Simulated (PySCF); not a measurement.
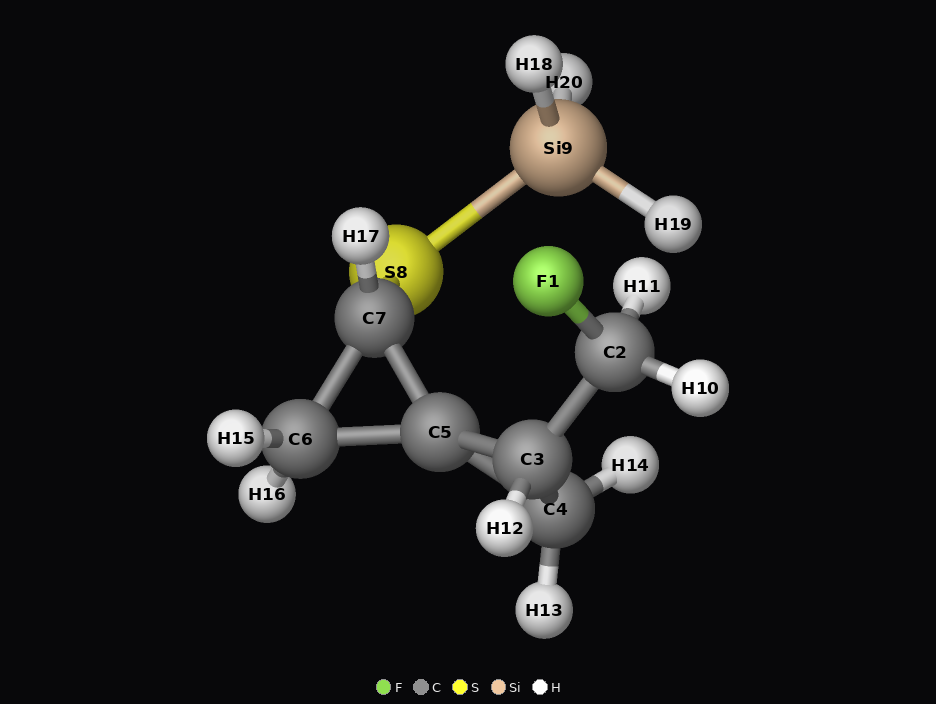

The geometry was computed by an optimisation with GFN2-xTB. No frequency run is at hand to confirm it as a minimum. Electric field gradients from the ground-state density, PBE0/pcSseg-1 (PySCF 2.14.0), non-relativistic apart from any core potentials.

Give the largest field-gradient component, the quadrupole coupling constant and the asymmetry for 33S at S8 (Q = −67.81 mb), 2H at H10 (Q = 2.86 mb), 2H at H11 (Q = 2.86 mb).

| atom | V_zz (a.u.) | e²qQ/h (MHz) | η |
| --- | --- | --- | --- |
| S8 | −2.322 | 37.0 | 0.82 |
| H10 | 0.288 | 0.193 | 0.07 |
| H11 | 0.287 | 0.193 | 0.07 |

The geometry is semi-empirical. Around Si such bond lengths and angles can be off by a tenth of an ångström or more and by several degrees, and values that hang on the shape move with them.

Time and hardware: the PBE0/pcSseg-1 NMR shielding run behind this (20 atoms in its input) took 83 s on one thread of Arm Neoverse N1, with a peak memory of 1.1 GiB. The host was shared with other jobs.
